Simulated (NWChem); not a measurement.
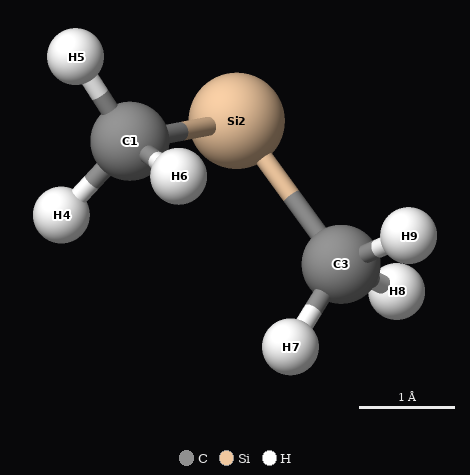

*The structure (ball-and-stick view, seen at a tilt; atoms are numbered from 1 in the order of the input).*

Bond lengths as drawn: C–H 1.09 to 1.10 Å and C–Si 1.90 Å.

Energy and gradient calculation, with input and output: C₂H₆Si

C₂H₆Si, SMILES C[Si]C, computed with B3LYP/6-31G*, RKS (NWChem 7.3.0).

The geometry comes from this level: PBE0-D4/def2-TZVP.

### Input
```python
from ase import Atoms
from ase.calculators.nwchem import NWChem

atoms = Atoms(['C', 'Si', 'C', 'H', 'H', 'H', 'H', 'H', 'H'], positions=[
    [-0.527400, 1.047300, -0.805300],
    [0.896800, -0.199700, -0.912800],
    [0.601900, -1.069400, 0.746000],
    [-1.430700, 0.480400, -1.082200],
    [-0.439700, 1.875000, -1.511000],
    [-0.703500, 1.436700, 0.202600],
    [-0.455600, -1.193000, 1.001000],
    [1.117900, -2.026600, 0.837300],
    [1.028800, -0.397000, 1.507100],
])

calc = NWChem(
    label='c2h6si',
    theory='dft',
    memory='2200 mb',
    basis='6-31G*',
    basispar='spherical bse',
    dft={'xc': 'b3lyp', 'mult': '1', 'grid': 'xfine', 'convergence': 'energy 1e-08', 'iterations': '100', 'mulliken': None},
)
atoms.calc = calc

forces = atoms.get_forces()
print("Total energy (eV):", round(atoms.get_potential_energy(), 6))
print("forces (eV/A):")
for s, f in zip(atoms.symbols, forces):
    print(f"{s:2s} {f[0]:10.5f} {f[1]:10.5f} {f[2]:10.5f}")
print("dipole (e A):", atoms.get_dipole_moment().round(4))
```

### File c2h6si.nwi
```
title "c2h6si"

permanent_dir c2h6si

scratch_dir c2h6si

start c2h6si

geometry units angstrom nocenter noautosym noautoz
  C  -5.2739999999999998e-01 1.0472999999999999e+00 -8.0530000000000002e-01
  Si 8.9680000000000004e-01 -1.9969999999999999e-01 -9.1279999999999994e-01
  C  6.0189999999999999e-01 -1.0693999999999999e+00 7.4600000000000000e-01
  H  -1.4307000000000001e+00 4.8039999999999999e-01 -1.0822000000000001e+00
  H  -4.3969999999999998e-01 1.8750000000000000e+00 -1.5109999999999999e+00
  H  -7.0350000000000001e-01 1.4367000000000001e+00 2.0260000000000000e-01
  H  -4.5560000000000000e-01 -1.1930000000000001e+00 1.0009999999999999e+00
  H  1.1178999999999999e+00 -2.0266000000000002e+00 8.3730000000000004e-01
  H  1.0287999999999999e+00 -3.9700000000000002e-01 1.5071000000000001e+00
end

memory 2200 mb

basis spherical bse noprint
   * library 6-31G*
end

dft
  xc b3lyp
  mult 1
  grid xfine
  convergence energy 1e-08
  iterations 100
  mulliken
end

task dft gradient
```

Machine: 1 thread of Intel Xeon (Granite Rapids), 16 GiB of memory available, shared host.

Command:
```bash
export ASE_NWCHEM_COMMAND="nwchem PREFIX.nwi > PREFIX.nwo"
python run.py
```

### What the program printed
```
Total energy (eV): -10048.25024
forces (eV/A):
C    -0.14825    0.08870    0.00293
Si    0.38160   -0.08325   -0.39127
C    -0.01604   -0.05651    0.16105
H    -0.11940   -0.00185   -0.02412
H    -0.01275    0.10439   -0.05528
H    -0.05075    0.08325    0.08562
H    -0.09858   -0.05060    0.06767
H     0.03306   -0.10737    0.03497
H     0.03111    0.02329    0.11843
dipole (e A): [-0.2211  0.0485  0.227 ]
```

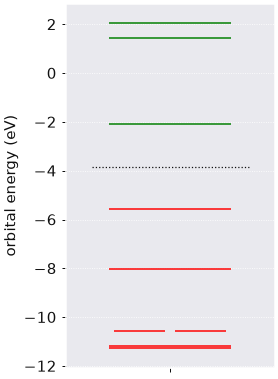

*Orbital energies near the frontier; the dotted line parts filled from empty levels, and levels within 0.02 eV of each other stand side by side.*

Highest filled −5.57 eV, lowest empty −2.10 eV, 3.47 eV apart.

### Summary

| quantity | value |
| --- | --- |
| outcome | converged |
| total energy | −369.266388 hartree |
| basis functions | 58 |
| largest force | 0.553 eV/Å |
| HOMO | −5.57 eV |
| LUMO | −2.10 eV |
| dipole moment | 1.54 D |
| wall time | 17 s |
| peak memory | 0.14 GiB |
